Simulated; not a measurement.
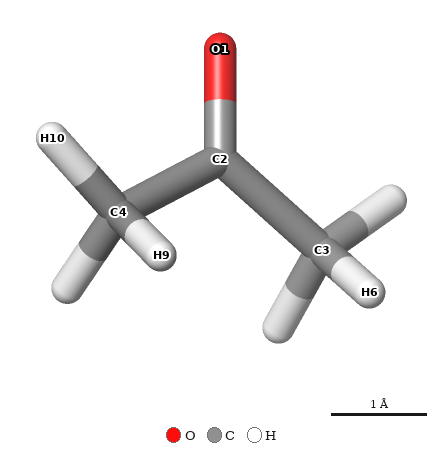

Starting structure of C3H6O. The picture is a stick view, seen at a tilt.



Theory: RKS PBE0-D4/def2-TZVP.

The input:
```yaml
crystal:
  periodic: [false, false, false]
  atoms:
    - {symbol: O, position_ang: [1.613053, -0.157814, 0.047763]}
    - {symbol: C, position_ang: [1.151089, 0.269404, -0.982896]}
    - {symbol: C, position_ang: [0.975999, 1.744326, -1.220125]}
    - {symbol: C, position_ang: [0.707771, -0.646095, -2.090756]}
    - {symbol: H, position_ang: [1.341750, 2.308224, -0.364225]}
    - {symbol: H, position_ang: [1.510236, 2.050281, -2.123893]}
    - {symbol: H, position_ang: [-0.081810, 1.968574, -1.384718]}
    - {symbol: H, position_ang: [-0.362529, -0.512045, -2.272455]}
    - {symbol: H, position_ang: [1.222409, -0.394613, -3.022203]}
    - {symbol: H, position_ang: [0.905249, -1.682071, -1.823149]}
basis:
  gaussian: {orbitals: def2-TZVP}
hamiltonian: {xc: pbe0, dispersion: d4}
relax: {f_tol: 0.005, max_steps: 200}
```

Run as
```bash
dft run in.yaml --threads 4 --pin off --events-out ev --progress --plain --max-ram 46080MiB --backend cuda --devices 0, --max-vram 37GiB
```

Q: Where does the relaxation end?

A: O1 moves most after the best rigid fit: 0.028 Å. Largest moves by element: O 0.028 Å, H 0.015 Å, C 0.006 Å. Over 5 accepted moves (6 points after the start) the energy falls by 0.06 kJ/mol. The largest force component goes from 0.19 to 0.002 eV/Å. The line search rejected the trial step at point 4 of the run, counted from 0. The run took about 8 s of wall time on a shared GPU.

Final geometry:

```xyz
10

O     1.6390   -0.1569    0.0375
C     1.1558    0.2686   -0.9819
C     0.9716    1.7448   -1.2176
C     0.7028   -0.6472   -2.0887
H     1.3280    2.3085   -0.3577
H     1.5159    2.0539   -2.1146
H    -0.0838    1.9695   -1.3965
H    -0.3645   -0.5046   -2.2813
H     1.2258   -0.4045   -3.0181
H     0.8926   -1.6839   -1.8178
```

Hardware: one NVIDIA H100 GPU, with 4 threads of AMD EPYC 7R13. The host and GPU were shared, and the program was a development build.
